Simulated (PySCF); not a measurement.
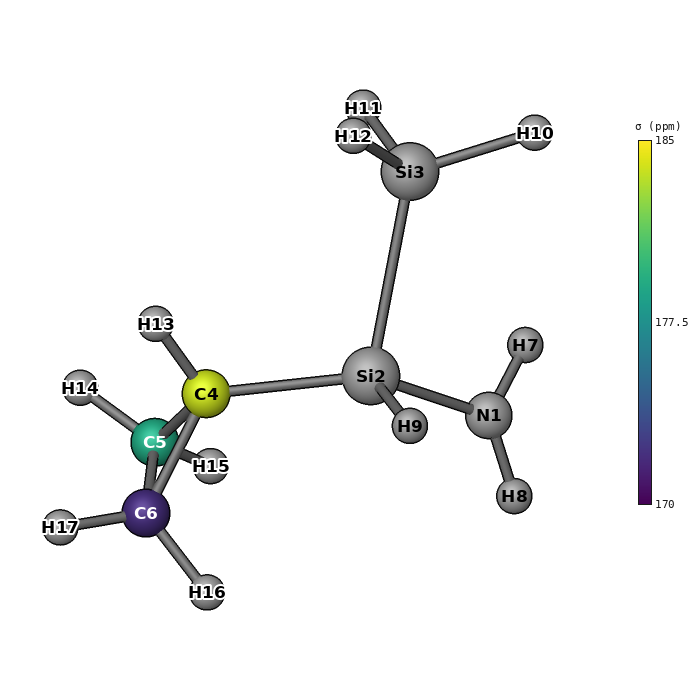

Atoms are coloured by their isotropic NMR shieldings (C only, the others grey). Geometry: a frame of a GFN2-xTB molecular-dynamics simulation, not a minimum. Method: GIAO PBE0/pcSseg-1 NMR shielding, non-relativistic, gas phase (PySCF 2.14.0).

List the isotropic NMR shieldings of the C atoms.

```
atom  σ (ppm)
  C4    183.8
  C5    179.1
  C6    172.0
```

Time and hardware: the PBE0/pcSseg-1 NMR shielding run behind this (17 atoms in its input) took 20 s (wall time) on one thread (processor not recorded).
